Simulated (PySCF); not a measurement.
**C$_{5}$H$_{11}$OSi (SMILES C=C(CC)CO[SiH2]) (doublet): density, localisation and related maps**

```xyz
18

C    -0.2962   -2.0486    0.8482
C    -0.2103   -0.8662    0.2583
C    -1.3029   -0.3109   -0.6118
C    -2.1261    0.7535    0.1158
C     1.0002    0.0079    0.4177
O     1.5328    0.3288   -0.8546
Si    2.7792    1.2905   -1.2110
H    -1.1665   -2.6727    0.7348
H     0.4918   -2.4373    1.4715
H    -0.8497    0.1306   -1.5018
H    -1.9633   -1.1216   -0.9244
H    -2.5538    0.3433    1.0282
H    -2.9365    1.0982   -0.5222
H    -1.5097    1.6098    0.3784
H     0.7303    0.9387    0.9337
H     1.7650   -0.5019    1.0139
H     4.0542    0.7863   -0.7179
H     2.5529    2.6779   -0.8215
```

Geometry: GFN2-xTB.

Computed with PySCF, UKS B3LYP, pcH-1 on C H O Si, non-relativistic, mean-field spin-orbit, GIAO.

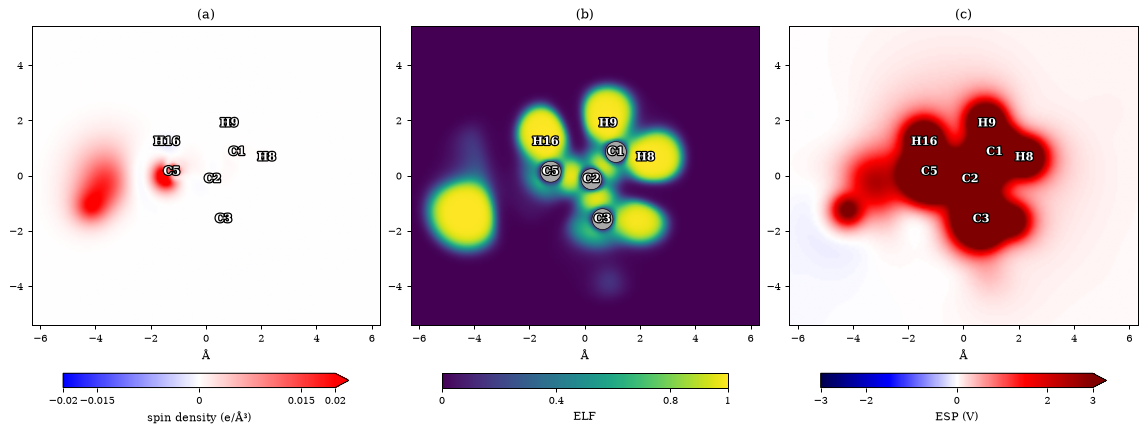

Figure 1. (a) spin density; (b) ELF; (c) electrostatic potential on the plane of atoms C2, C5 and H16. Grey discs cover the atomic cores in the ELF map.

Interpret the plot.

Atoms in the plane: C and H. C–C (1.32 Å): the ELF peaks at about 0.95 between the atoms: a multiple bond. C–H (1.08 Å): the ELF climbs to about 1 towards the hydrogen, as it does in any bond to H; an ordinary covalent bond to hydrogen. C–C (1.50 Å): the ELF peaks at about 0.95 between the atoms (a shared electron pair). The unpaired spin (1 electron) lies mostly on Si7 (about 0.8), in electrons by Hirshfeld's partition. The potential has no marked negative region in this plane.

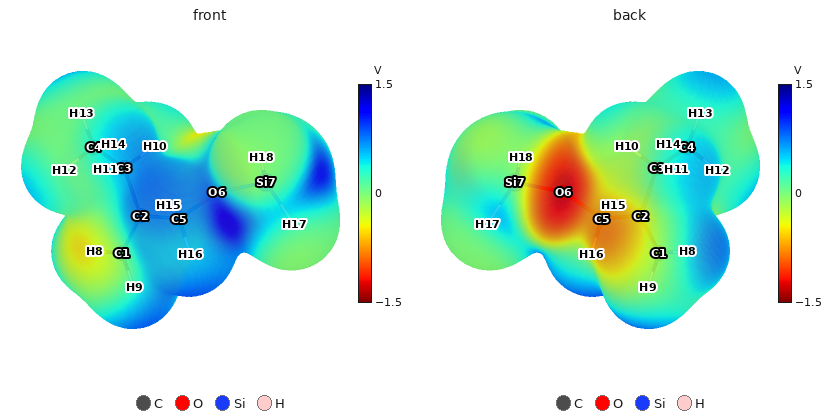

Figure 2. The molecular electrostatic potential painted on the density surface at 0.002 e/bohr³, seen from the front and from behind; red is negative and blue positive.

Which sites attract a positive test charge, and which a negative one?

A positive charge is drawn to the negative regions and a negative charge to the positive ones. The most negative region (about −1.2 V) lies over O6, the most positive (about +1.1 V) over Si7. O6 is a likely acceptor of a hydrogen bond.

The PySCF run behind this (18 atoms in its input) needed 2.2 min of wall time on one thread of AMD EPYC, with a peak memory of 0.97 GiB. The host was shared with other jobs.
